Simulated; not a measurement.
# Run report: GdN, single-point calculation

GdN (2 atoms in the cell), set up with DFT, r2SCAN, plane waves, PAW.

The structure was built on a prototype by a generator; it need not be a known phase.

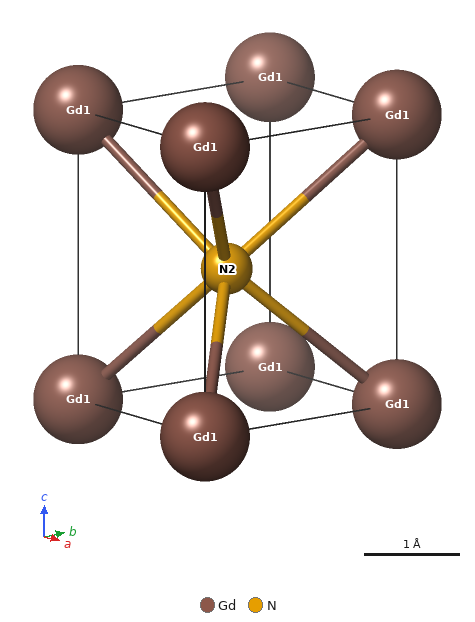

The input geometry (ball-and-stick view of the cell of the calculation, seen slightly off an axis; atoms are numbered from 1 in the order of the input). An atom can appear more than once, as a periodic image.

What the run reported

```json
{"quantity": "outcome", "value": "refused by the program"}
{"quantity": "space group (tolerance 0.01 Å)", "value": "P-6m2 (187)"}
{"quantity": "hardware", "value": "2 threads of AMD EPYC (Zen 3), 32 GiB of memory available, shared host"}
```

Diagnosis

A setting was made wrong on purpose: a keyword of another program (`ENCUT`). The program refused the input: “YAML parse error: error: line 24 column 1: unknown field `ENCUT`, expected one of crystal, accuracy, basis, kpoints, hamiltonian, magnetization, projection, total_charge, correlation, batch, efield, external_charges, scf, relax, neb, saddle, md, ramp, phonons, dielectric, real_time, elastic, magnetic_configurations, …”

The input
```yaml
crystal:
  lattice:
    - [3.386780964171, 0.0, 0.0]
    - [-1.693390482085, 2.933038352025, 0.0]
    - [0.0, 0.0, 3.080108826]
  atoms:
    - { symbol: Gd, position: [-3.700743415525e-17, 0.0, 0.0], spin: 7.0 }
    - { symbol: "N", position: [0.6666666666667, 0.3333333333333, 0.5] }
basis:
  ecutwfc: 500
  ecutrho_ratio: 4
kpoints:
  mp_grid: { grid: [12, 12, 12] }
hamiltonian:
  xc: r2scan
scf:
  occupations: { method: gaussian, width: 0.05 }
  max_iter: 50
output:
  forces: true
  stress: true
magnetization:
  spin_polarized: true
ENCUT: 60
```

Launch command:
```bash
dft run input.yaml --threads 2 --pin off --max-ram 2662MiB --backend cpu --events-out ev --progress --plain --runs-dir out
```

Log
```
Error: YAML parse error: error: line 24 column 1: unknown field `ENCUT`, expected one of crystal, accuracy, basis, kpoints, hamiltonian, magnetization, projection, total_charge, correlation, batch, efield, external_charges, scf, relax, neb, saddle, md, ramp, phonons, dielectric, real_time, elastic, magnetic_configurations, gw, evaluate, workflow, output, checkpoint, execution
  --> <input>:24:1
   |
22 | magnetization:
23 |   spin_polarized: true
24 | ENCUT: 60
   | ^ unknown field `ENCUT`, expected one of crystal, accuracy, basis, kpoints, hamiltonian, magnetization, projection, total_charge, correlation, batch, efield, external_charges, scf, relax, neb, saddle, md, ramp, phonons, dielectric, real_time, elastic, magnetic_configurations, gw, evaluate, workflow, output, checkpoint, execution
```

Cost: the run behind this (2 atoms in its input) lasted 0.06 s of wall time on 2 threads of AMD EPYC 7R43 (Zen 3). The machine was shared, so the time is rough. The program was a development build.
